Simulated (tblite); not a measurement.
## GeN$_{2}$H$_{4}$F$_{2}$: energy and gradient calculation

The run: energy and gradient calculation of GeN$_{2}$H$_{4}$F$_{2}$, SMILES [NH2][Ge]([NH2])([F])[F]. Method and program: GFN2-xTB, R-SCC (tblite 0.8.0).

The geometry comes from this level: PBE0-D4/def2-TZVP.

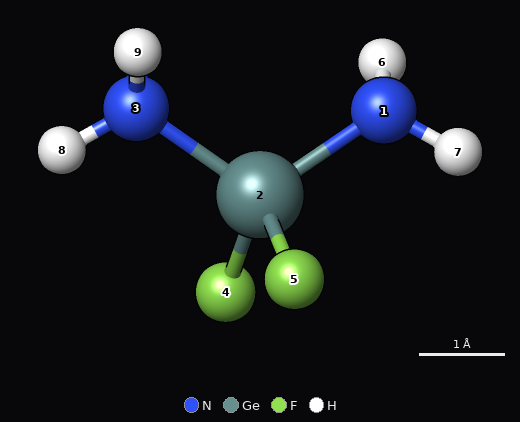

*The structure as given in the input (ball-and-stick view, seen at a tilt; atoms are numbered from 1 in the order of the input). Sticks mark near contacts.*

Key numbers:

| quantity | value |
| --- | --- |
| outcome | converged |
| total energy | −19.369963 hartree |
| basis functions | 29 |
| largest force | 0.509 eV/Å |
| HOMO | −11.60 eV |
| LUMO | −4.75 eV |
| dipole moment | 2.98 D |
| hardware | 1 thread of Intel Xeon @ 2.50GHz (Skylake/Cascade Lake), 189 GiB of memory available, shared host |
| peak memory | 0.067 GiB |

Input file (calc.py):
```python
"""GFN2-xTB energy and gradient"""
import json
import numpy as np
from tblite.interface import Calculator

symbols = ["N", "Ge", "N", "F", "F", "H", "H", "H", "H"]
numbers = np.array([7, 32, 7, 9, 9, 1, 1, 1, 1])
positions = np.array([  # bohr
    [-0.675010, 2.779031, -0.818062],
    [0.247743, -0.480557, -0.701277],
    [0.167808, -1.681100, 2.467604],
    [-1.568662, -2.563413, -2.439636],
    [3.134678, -0.596020, -2.221751],
    [-2.436046, 3.167370, -0.198799],
    [-0.327112, 3.670982, -2.467226],
    [0.308970, -3.575740, 2.630499],
    [1.314682, -0.808614, 3.716335],
])

calc = Calculator("GFN2-xTB", numbers, positions, charge=0, uhf=0)
calc.set("verbosity", 0)
calc.set("accuracy", 0.1)
res = calc.singlepoint()

print(f"Total energy: {res.get('energy') * 27.211386:.8f} eV")
eps = np.atleast_2d(res.get("orbital-energies")) * 27.211386
occ = np.atleast_2d(res.get("orbital-occupations"))
filled = occ.sum(axis=0) if eps.shape[0] == 1 else occ[0]
homo = np.nonzero(filled > 0.5)[0].max()
print("  MO   occupation   energy/eV")
for i in range(max(0, homo - 4), min(eps.shape[1], homo + 5)):
    print(f"{i + 1:4d} {filled[i]:10.4f} {eps[0, i]:12.4f}")
mu = res.get("dipole") * 2.541746
print(f"Dipole moment: {np.linalg.norm(mu):.4f} D, components " + " ".join(f"{c:.4f}" for c in mu))
q = res.get("charges")
g = res.get("gradient")
print("atom     charge      dE/dx        dE/dy        dE/dz   (Eh/bohr)")
for i, s in enumerate(symbols):
    print(f"{s:<2}{i + 1:<3} {q[i]:9.4f} {g[i, 0]:12.7f} {g[i, 1]:12.7f} {g[i, 2]:12.7f}")
print(f"gradient norm {np.linalg.norm(g):.6f} Eh/bohr")
out = {k: np.asarray(res.get(k)).tolist() for k in ("energy", "gradient", "charges", "dipole", "orbital-energies", "orbital-occupations")}
out.update(symbols=symbols, positions=(positions * 0.529177210903).tolist())
json.dump(out, open("results.json", "w"))
```

Command:
```bash
python calc.py
```

Output:
```
Total energy: -527.08353064 eV
  MO   occupation   energy/eV
  12     2.0000     -13.2754
  13     2.0000     -13.1480
  14     2.0000     -13.0812
  15     2.0000     -11.7293
  16     2.0000     -11.5965
  17     0.0000      -4.7501
  18     0.0000      -1.5376
  19     0.0000      -0.6141
  20     0.0000      -0.2397
Dipole moment: 2.9802 D, components -0.7827 1.6082 2.3838
atom     charge      dE/dx        dE/dy        dE/dz   (Eh/bohr)
N 1     -0.3445   -0.0016510    0.0042967    0.0002055
Ge2      0.4320    0.0026036   -0.0053450   -0.0079031
N 3     -0.3445    0.0000968   -0.0011892    0.0044287
F 4     -0.2649    0.0007155    0.0013744    0.0019973
F 5     -0.2649   -0.0018464    0.0009475    0.0014427
H 6      0.1934    0.0000936   -0.0007447    0.0009275
H 7      0.2000    0.0010446   -0.0015672    0.0008583
H 8      0.2000   -0.0008196    0.0011208   -0.0015545
H 9      0.1934   -0.0002373    0.0011067   -0.0004024
gradient norm 0.012820 Eh/bohr
```

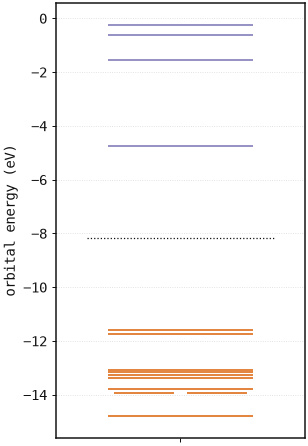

*Orbital energies near the frontier; the dotted line parts filled from empty levels, and levels within 0.02 eV of each other stand side by side.*

Highest filled −11.60 eV, lowest empty −4.75 eV, 6.85 eV apart.

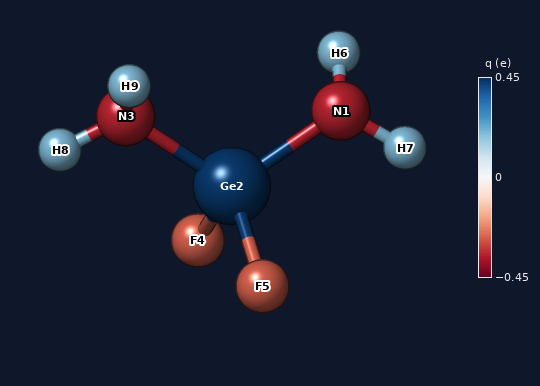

*Mulliken charges, as the colour of each atom (ball-and-stick view, seen at a tilt; atoms are numbered from 1 in the order of the input).*

By element: N −0.34, Ge +0.43, F −0.26 and H +0.19 to +0.20 e.

Time and hardware: the tblite run behind this (9 atoms in its input) took 0.27 s of wall time on one thread of Intel Xeon at 2.5 GHz (Skylake/Cascade Lake). The machine was shared with other jobs, which can slow a run.
